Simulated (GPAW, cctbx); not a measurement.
# Structure factors of ZnAg by PBE, LDA, RPBE and r²SCAN

ZnAg (space group Pm3̄m, No. 221), a = 3.189 Å. The same cell was run with PBE, LDA, RPBE and r²SCAN in GPAW, and the bars show how far three structure factors of the conventional cell lie from those by PBE. The cell and the atoms were relaxed with PBE first. Core electrons are frozen as in free atoms, for r²SCAN as in those by PBE.

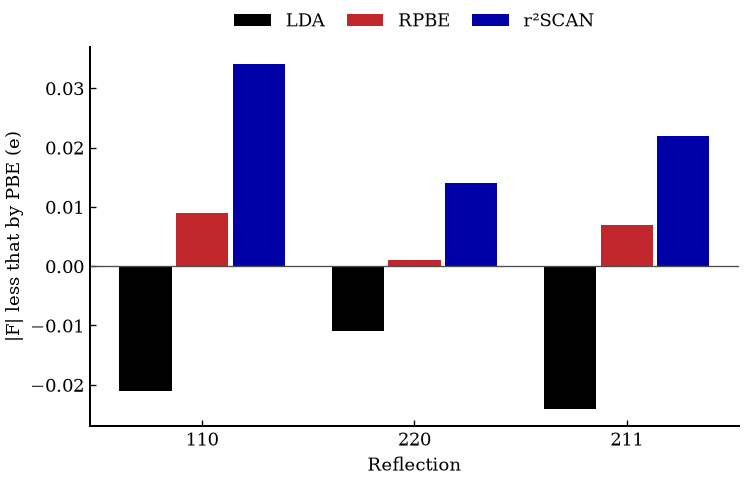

```
functional  F(110) (e)  F(220) (e)  F(211) (e)
       PBE      59.920      42.207      46.291
       LDA      59.899      42.196      46.267
      RPBE      59.929      42.208      46.298
    r²SCAN      59.954      42.221      46.313
```

The largest difference is 0.034 e, by r²SCAN on 110. For comparison, bonding itself changes |F| of 110 by −0.253 e with PBE, so the choice of functional is a small correction to it. The structure is taken as given: this run doesn't tell whether it is the form that the compound takes at room conditions.

Unless a measurement is named, the values are calculated.

Run times and hardware (ZnAg), on shared hosts:

| program | run | level | atoms | k-mesh | cutoff | hardware | runs | wall time |
| --- | --- | --- | --- | --- | --- | --- | --- | --- |
| GPAW | SCF and density | PBE | 2 | 7×7×7 | 450 eV | 4 MPI ranks of Arm Neoverse N1 | 1 | 8.2 s |
| cctbx | structure factors | – | – | – | – | 1 thread of Arm Neoverse N1 | 1 | 0.42 s |
| GPAW | SCF and density | LDA | 2 | 7×7×7 | 450 eV | 4 MPI ranks of Arm Neoverse V2 | 1 | 4.3 s |
| cctbx | structure factors | – | – | – | – | 1 thread of Arm Neoverse V2 | 3 | 0.24 to 0.26 s each |
| GPAW | SCF and density | RPBE | 2 | 7×7×7 | 450 eV | 4 MPI ranks of Arm Neoverse V2 | 1 | 4.7 s |
| GPAW | SCF and density | r2SCAN | 2 | 7×7×7 | 450 eV | 4 MPI ranks of Arm Neoverse V2 | 1 | 7.5 s |

Each time is that of one step. Some steps read the files of earlier runs, which need not all be listed here.
